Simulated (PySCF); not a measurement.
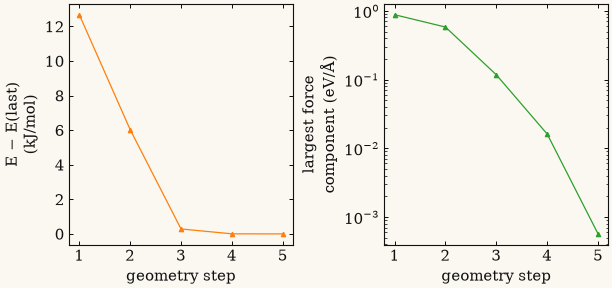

History of a geometry optimisation. The start has point group D∞h, which is kept. A held symmetry can leave a saddle point.

The run: RaH2 molecule, by RKS-based PBE0, Ra cc-pVTZ-X2C, H x2c-TZVPall; spin-free X2C-1e, Gaussian nucleus; density fitting in PySCF.

Q: How did it end, and what did it gain?

A: The optimisation met its thresholds at geometry 5, counting the start as the first. The energy fell by about 13 kJ/mol from the first step to the last. The largest force component goes from about 0.88 eV/Å at the start to 6 × 10⁻⁴ eV/Å at the end.

The PySCF run behind this (3 atoms in its input) took 20 s of wall time on 4 threads (processor not recorded).
